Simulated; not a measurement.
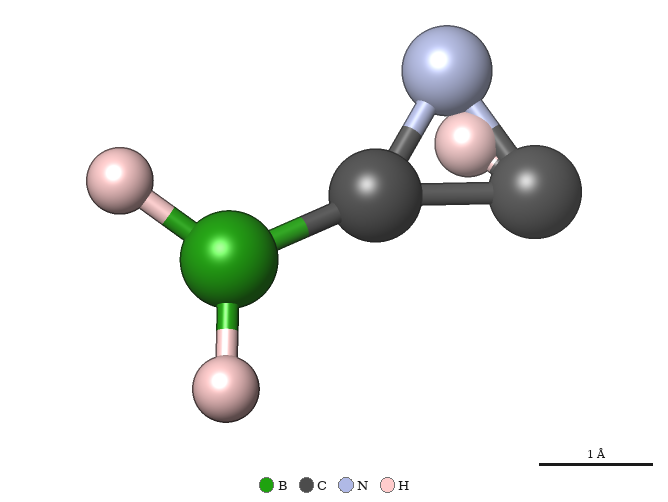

The picture shows the input geometry.

Input file:

```yaml
crystal:
  periodic: [false, false, false]
  atoms:
    - {symbol: B, position_ang: [-0.774012, 0.998520, -0.284024]}
    - {symbol: C, position_ang: [-0.068858, -0.314989, -0.148019]}
    - {symbol: C, position_ang: [0.210027, -1.730769, -0.366678]}
    - {symbol: N, position_ang: [0.962780, -0.976637, 0.434027]}
    - {symbol: H, position_ang: [-1.731139, 1.055485, -0.993242]}
    - {symbol: H, position_ang: [-0.368116, 1.951036, 0.313603]}
    - {symbol: H, position_ang: [0.582606, -1.149372, -0.093268]}
basis:
  gaussian: {orbitals: def2-SVP}
magnetization: {spin_polarized: true, initial_magnetization: 1}
hamiltonian: {xc: pbe, dispersion: d4}
relax: {f_tol: 0.03, max_steps: 250}
```

It was started with:

```sh
dft run in.yaml --threads 2 --pin off --events-out ev --progress --plain --max-ram 4352MiB
```

What the program printed (its end):

```
mean field -4274.98617987 eV, -157.1028444206 hartree, gradient 3.5e-5 eV, S^2 0.754075; 4 other end points of the search recorded, 0 dependent functions left out
the calculation of the forces begins
reference -4274.98621087 eV, -157.1028455599 hartree; 14, 13 occupied and 57, 58 virtual orbitals, 816 factors
Total energy: -4275.09078181 eV, -157.1066884710 hartree
Atom 0 at    -0.894755     1.060180    -0.259472 Å, force    -0.001662    -0.003725    -0.000907 eV/Å
Atom 1 at    -0.318109    -0.338936    -0.260694 Å, force    -0.001939     0.001417    -0.000741 eV/Å
Atom 2 at    -0.272053    -1.800531    -0.456654 Å, force     0.000199    -0.001002    -0.000409 eV/Å
Atom 3 at     0.787014    -1.105445     0.015913 Å, force     0.002021    -0.002633     0.000661 eV/Å
Atom 4 at    -2.036830     1.214517    -0.640819 Å, force    -0.000678     0.000473     0.000098 eV/Å
Atom 5 at    -0.210958     1.992293     0.119148 Å, force     0.002412     0.004587     0.001160 eV/Å
Atom 6 at     1.758979    -1.188803     0.344978 Å, force    -0.000354     0.000882     0.000138 eV/Å
Dipole moment:     0.679451    -0.023684     0.234908 e Å
```

Run time: the run behind this (7 atoms in its input) took 33 s of wall time on 2 threads of Arm Neoverse V2. The host was shared with other jobs. The program was a development build.
